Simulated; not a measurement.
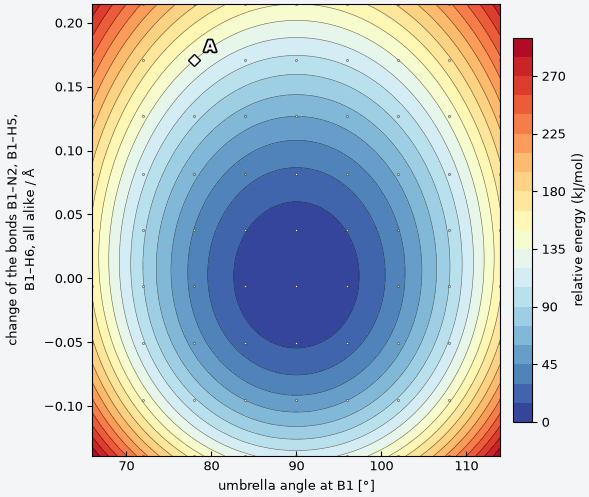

CH8BNSi, SMILES BN(C)[SiH3]. First axis: umbrella angle at B1 (between each of its bonds and their common axis; 90 is planar). Second axis: change of the bonds B1–N2, B1–H5, B1–H6, all alike. Nothing is relaxed (all other coordinates rigid). The scan uses a 9 × 9 grid. Points are written as (first, second). All energies are given in kJ/mol relative to the relaxed molecule at the same level. The calculation used an electronic-structure code, RKS BHLYP-D4/def2-SVP.

In the figure: filled contours, dots at the grid points, the point A. Between grid points the surface is interpolated.

Question: Which way does the force act at A, and how strong is it?

Answer: A, at (78°, 0.171 Å), is not a stationary point. The computed force is 5.6 kJ/mol for each degree towards larger values of the first coordinate and 990 kJ/mol for each Å towards smaller values of the second coordinate.

Run time: the run behind this (12 atoms in its input) took 9.5 min on one thread of Arm Neoverse V2. The host was shared with other jobs. The program was a development build.
